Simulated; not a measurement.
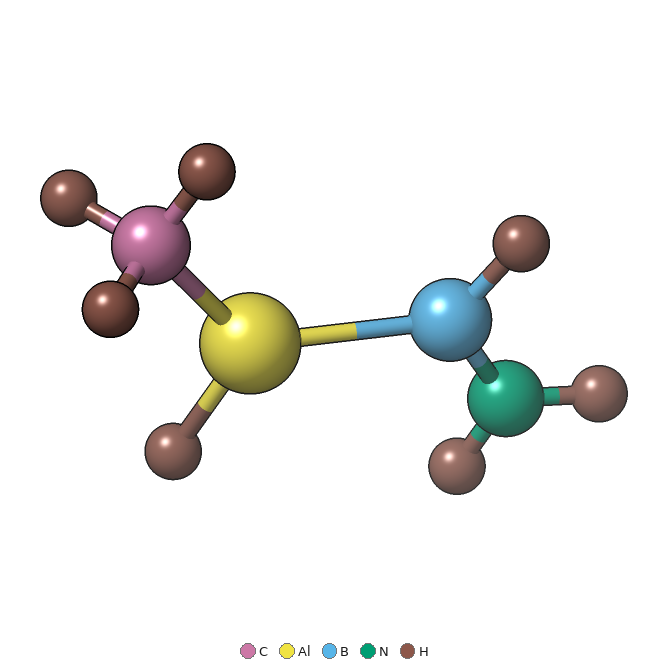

The picture shows the input geometry.

The calculation was set up as follows.

```yaml
crystal:
  periodic: [false, false, false]
  atoms:
    - {symbol: C, position_ang: [-0.912255, 2.113797, 0.260885]}
    - {symbol: Al, position_ang: [-0.072216, 0.520429, -0.508714]}
    - {symbol: B, position_ang: [0.391619, -1.294236, 0.533437]}
    - {symbol: N, position_ang: [0.986032, -2.333923, -0.173516]}
    - {symbol: H, position_ang: [-0.277169, 2.995187, 0.116735]}
    - {symbol: H, position_ang: [-1.123589, 2.021983, 1.328796]}
    - {symbol: H, position_ang: [-1.856066, 2.335737, -0.250489]}
    - {symbol: H, position_ang: [0.296656, 0.596248, -2.072167]}
    - {symbol: H, position_ang: [0.184236, -1.511903, 1.699084]}
    - {symbol: H, position_ang: [1.235724, -3.219392, 0.240346]}
    - {symbol: H, position_ang: [1.212330, -2.280828, -1.153796]}
basis:
  gaussian: {orbitals: def2-SVP}
hamiltonian: {xc: {name: revPBE}, dispersion: d3bj}
md: {timestep: 1 fs, n_steps: 20, ensemble: nve, temperature: 500, initial_velocities: maxwell_boltzmann, seed: 226}
```

It was started with:

```sh
dft run in.yaml --threads 2 --pin off --events-out ev --progress --plain --max-ram 4352MiB
```

What the program printed (its end):

```
mean field -9907.48681384 eV, -364.0934248728 hartree, gradient 2.3e-5 eV, S^2 0.000000; 1 other end points of the search recorded, 0 dependent functions left out
the calculation of the forces begins
reference -9907.48686525 eV, -364.0934267623 hartree; 19, 19 occupied and 76, 76 virtual orbitals, 1083 factors
md step    20: t =    20.00 fs  T =   235.8 K  F+E_penalty+E_count = -9907.90602728 eV  E_kin = 0.274337 eV  conserved = -9907.63169043 eV  (28 SCF iters, 3 dispersion substeps)
Total energy: -9907.90607869 eV, -364.1088325720 hartree
Atom 0 at    -0.915051     2.155875     0.267209 Å, force     0.899090    -0.081176     1.185971 eV/Å
Atom 1 at    -0.086661     0.497053    -0.528780 Å, force    -0.600689     0.150423     0.302930 eV/Å
Atom 2 at     0.356524    -1.320743     0.612060 Å, force     0.723438    -0.147333    -1.121517 eV/Å
Atom 3 at     1.033367    -2.316369    -0.211303 Å, force    -0.946035     0.444001     2.724831 eV/Å
Atom 4 at    -0.080137     2.914869     0.429926 Å, force    -0.312366    -0.535300     0.119442 eV/Å
Atom 5 at    -1.345402     1.925598     1.330763 Å, force     0.244162     0.560028    -1.632386 eV/Å
Atom 6 at    -1.561727     2.720048    -0.433359 Å, force    -0.544481    -0.228668     0.228435 eV/Å
Atom 7 at     0.080106     0.517610    -2.147357 Å, force     0.144809    -0.045218     0.049077 eV/Å
Atom 8 at     0.139682    -1.445336     1.858280 Å, force     0.335979    -0.376192    -1.018585 eV/Å
Atom 9 at     1.336232    -3.197898     0.202867 Å, force     0.071134    -0.306213     0.189649 eV/Å
Atom 10 at     1.241950    -2.333198    -1.188935 Å, force    -0.015041     0.565646    -1.027848 eV/Å
Dipole moment:     0.273744    -0.413888    -0.052149 e Å
```

Self-consistency was reached.

Run time: the run behind this (11 atoms in its input) needed 49 s (wall time) on 2 threads of Arm Neoverse N1. The host was shared, so the time is rough. The program was a development build.
